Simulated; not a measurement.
Single-point calculation, with input and output: Cu

The run: single-point calculation of Cu (2 atoms in the cell). Method and program: DFT, PBE, all-electron LAPW, scalar-relativistic.

It belongs to a series of runs on one base structure; here: equal xy, yz and zx shear strains of -2 %.

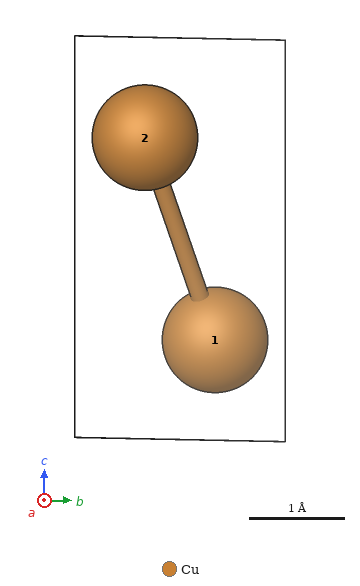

*The structure as given in the input (ball-and-stick view of the cell of the calculation, along the a axis; atoms are numbered from 1 in the order of the input).*

## Input
```yaml
crystal:
  lattice:
    - [2.5562755645, -0.0255627556, -0.0255627556]
    - [-1.300275778, 2.2265809557, -0.009356618]
    - [-0.0422721302, -0.0422721302, 4.2272130168]
  atoms:
    - { symbol: Cu, position: [0.3333333333, 0.6666666667, 0.25] }
    - { symbol: Cu, position: [0.6666666667, 0.3333333333, 0.75] }
kpoints:
  mp_grid: { grid: [17, 17, 9] }
scf:
  occupations: { method: fermi_dirac, width: 0.03 }
hamiltonian:
  xc: pbe
  pseudopotentials: { kind: all_electron, lapw: { basis_error: 0.00025 } }
output:
  forces: true
  stress: true
  eigenvalues: true
```

Run as:
```bash
dft run input.yaml --threads 1 --pin off --max-ram 2048MiB --backend cpu --events-out ev --progress --plain --runs-dir out
```

## Log
```
LAPW: plane waves up to 9.548 Å⁻¹, error target 2.5e-4 eV per atom; small_component_spin mean_spin; Cu in spheres of 1.267 Å, 19 of its electrons in bands, Dirac shells [] (how accurate: hamiltonian.pseudopotentials.lapw.basis_error, Limitations)
Engine: dft, aarch64-unknown-linux-gnu
Pseudopotentials: kind: all_electron
Pseudopotential: Cu, LAPW, valence charge 19, lapw/all_electron/scalar/gaussian/Cu, Koelling and Harmon's equation, gaussian nucleus
Functional definition: PBE
  parameter kappa = 0.804
  parameter beta = 0.06672455060314922
  exchange = pbe_x(kappa = kappa, mu = beta*pi^2/3)
  correlation = pbe_c(beta = beta)
Error: memory limit exceeded: the `scf loop` phase needs 2.80 GiB against the run's memory maximum of 2.00 GiB; largest carriers: full-potential basis 1.16 GiB, full-potential states 0.90 GiB, wavefunctions 0.37 GiB, unmodelled-tail allowance 0.28 GiB, plane-wave basis 0.03 GiB; a smaller basis.ecutwfc or, where none is typed, a larger hamiltonian.pseudopotentials.lapw.basis_error lowers the `full-potential` rows, and so do fewer k-points and bands; a later phase of this entry needs more than this one; a spill directory would not be enough: with 1301 of 1301 wavefunction blocks spilled the largest phase would still need 2.44 GiB
with nothing else changed it takes a maximum of at least 2.80 GiB, with nothing to spare, and 3.08 GiB leaves up to a tenth: --max-ram 3.08GiB where that set the maximum, else more of the term that did, and with no share typed, where 3.08 GiB is over 0.88 of the host's memory or its container's limit, a share of 0.88 or more that holds the maximum too (--max-ram-frac F), where one does; The budget is ten elevenths of this run's memory maximum, which was set by `override`, `--max-ram`. Only more of that lifts it, as far as the next of its terms, where there is one: `probe`, the memory found free on the host or within its container's limit (plus what this process already holds); `hard-limit-fraction`, `--max-ram-frac`'s share of the host's memory or its container's limit, at most the whole. Or run on fewer --threads (every phase holds memory for each worker), or reduce the deck (k-points, bands, cutoff, basis.xc_grid; a resume cannot: its deck is fixed); --dry-run prints the memory plan (there is none under scf.eigensolver.kind: dense, nor of a phonons: deck that is refused for the q-mesh of its integrals; under relax.cell it leaves out what runs after the relaxation; the manual's page Python interface lists what else it leaves out, under The engine at run.memory_plan())
```

## Outcome

| quantity | value |
| --- | --- |
| outcome | refused by the program |
| space group (tolerance 0.01 Å) | P-1 (2) |
| hardware | 1 thread of Arm Neoverse V1, 24 GiB of memory available, shared host |

## Diagnosis

The program refused the input: “memory limit exceeded: the `scf loop` phase needs 2.80 GiB against the run's memory maximum of 2.00 GiB; largest carriers: full-potential basis 1.16 GiB, full-potential states 0.90 GiB, wavefunctions 0.37 GiB, unmodelled-tail allowance 0.28 GiB, plane-wave basis 0.03 GiB …”

The run behind this (2 atoms in its input) lasted 1 s of wall time on one thread of Arm Neoverse V1. The machine was shared, and the program was a development build.
